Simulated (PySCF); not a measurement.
**C4H10BFSi (SMILES BC[SiH2]CC(=C)F): density, localisation and related maps**

| atom | x (Å) | y (Å) | z (Å) |
| --- | --- | --- | --- |
| B | -2.5621 | -0.6642 | 1.0490 |
| C | -2.2713 | 0.4561 | 0.0243 |
| Si | -0.5021 | 0.2147 | -0.6752 |
| C | 0.7684 | 0.4179 | 0.7479 |
| C | 2.1531 | 0.2766 | 0.2446 |
| C | 3.0175 | -0.6965 | 0.4644 |
| F | 2.5156 | 1.2991 | -0.5759 |
| H | -3.0162 | -1.6827 | 0.6929 |
| H | -2.3001 | -0.5190 | 2.1814 |
| H | -2.9307 | 0.4364 | -0.8410 |
| H | -2.3064 | 1.4596 | 0.4470 |
| H | -0.2605 | 1.2462 | -1.6914 |
| H | -0.3192 | -1.1179 | -1.2652 |
| H | 0.5923 | -0.3175 | 1.5300 |
| H | 0.6546 | 1.4118 | 1.1847 |
| H | 3.9939 | -0.6902 | 0.0155 |
| H | 2.7666 | -1.5184 | 1.1066 |

Geometry: GFN2-xTB.

The calculation used PBE0/pcSseg-1, SCF density, gas phase, non-relativistic (PySCF 2.14.0).

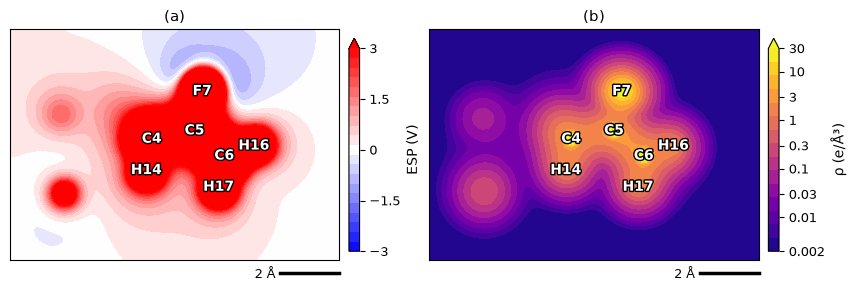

Figure 1. (a) molecular electrostatic potential; (b) total electron density on the plane of atoms C6, C5 and F7.

**Interpret the plot.**

Atoms in the plane: C, F and H.
C–C (1.32 Å): the density is about 2.4 e/Å³ at the midpoint.
C–F (1.36 Å): ρ is about 2.2 e/Å³ halfway, with its minimum of 1.7 e/Å³ about 0.5 Å from C.
C–H (1.07 Å): ρ is about 2 e/Å³ halfway.
C–C (1.48 Å): the density is about 1.8 e/Å³ at the midpoint.
In this plane, outside the dense part of the molecule, the potential is most negative (−1.0 V) near F7.

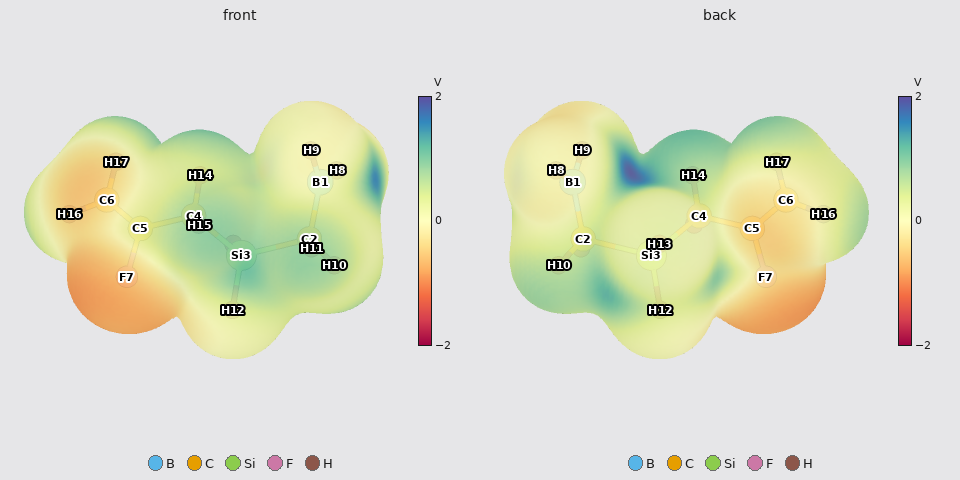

Figure 2. The electrostatic potential painted on the density surface at 0.002 e/bohr³, seen from the front and from behind; the colour scale runs from red (negative) to blue (positive).

**Describe the electrostatic potential map.**

The most negative region (about −0.9 V) lies over F7, the most positive (about +1.6 V) over B1 and Si3.

Cost: the PBE0/pcSseg-1 NMR shielding run behind this (17 atoms in its input) took 34 s on one thread of Arm Neoverse V1, with a peak memory of 0.8 GiB. The host was shared with other jobs, which can slow a run.
